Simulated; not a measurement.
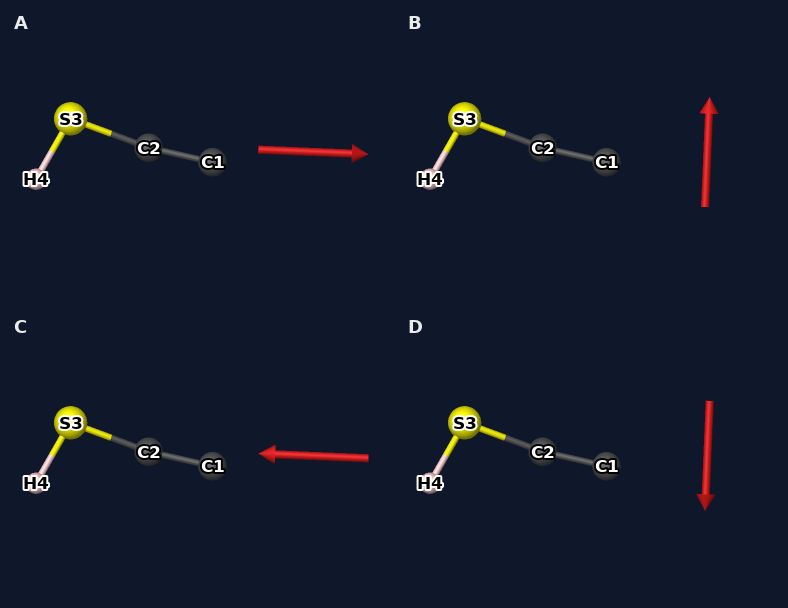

The same molecule four times, each with an arrow. State: neutral, doublet. The geometry was computed by an optimisation with PBE-D4/def2-SVP. No frequency run is at hand to confirm it as a minimum. Properties computed with UKS PBE-D4/def2-SVP.

Question: Which arrow points along the dipole moment, from the negative to the positive end?

Answer: C. The dipole moment is 4.19 D; it points from the side of C1 to the side of H4 (the outermost atoms at the two ends).

Time and hardware: the run behind this (4 atoms in its input) took 68 s of wall time on 2 threads of Intel Xeon Platinum 8259CL. The host was shared, so the time is rough. The program was a development build.
